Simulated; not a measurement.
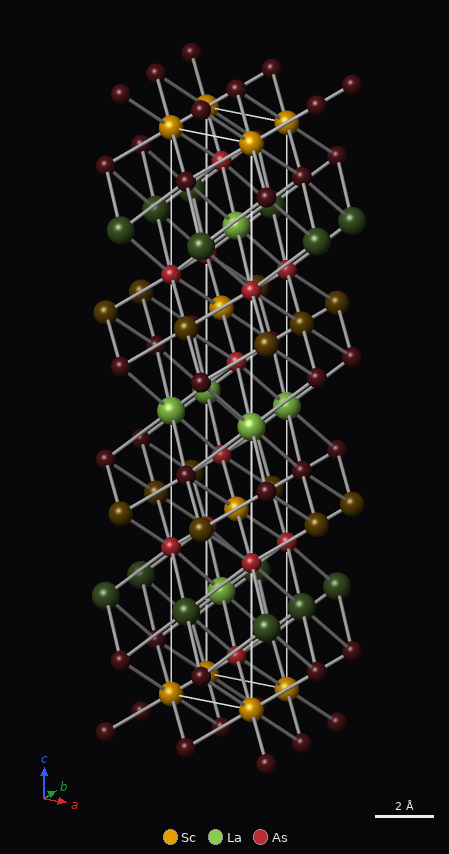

The figure gives a ball-and-stick picture of the atoms, viewed slightly off an axis. Atoms at the boundary of the conventional unit cell (the box) are drawn once for each face, edge or corner they touch. Every bond is drawn to its end, so some atoms lie outside the box, in fainter colours.

LaScAs2, space group R-3m (No. 166), a = 4.143 Å, b = 4.143 Å, c = 20.138 Å, α = 90.00°, β = 90.00°, γ = 120.00°. Source of the structure: a structure type filled with these elements by a generator (whether the compound takes this form wasn't checked). Earlier steps of the study may have refined or changed the cell and positions. A calculation with the program used it as input.

This one geometry was computed with an electronic-structure code (DFT, plane waves, PAW) at three levels of theory: r2SCAN, PBE and PBE with spin-orbit coupling. It was relaxed beforehand with r2SCAN.

Q: How does the band gap change with the level of theory?

A: All levels give a metal.

Q: Collect the results in a table.

A:
| level | cutoff (eV) | k-mesh of the run's cell | gap (eV) | pressure (GPa) |
| --- | --- | --- | --- | --- |
| r2SCAN | 500 | 8×8×8 | metal | 0.0 |
| PBE | 420 | 8×8×8 | metal | 0.0 |
| PBE with spin-orbit coupling | 420 | 8×8×8 | metal | 0.0 |

Gaps are taken on the k-mesh, the band path or extra points of each run.

Cost: 3 timed runs behind this (inputs of 4 atoms) took 8.3 to 61 s of wall time each, on 2 threads of Arm Neoverse V2. Among them: PBE band structure, 8.3 s; r2SCAN single point, 19 s. The times give a sense of scale, and aren't a controlled comparison. The hosts were shared, and the program was a development build.
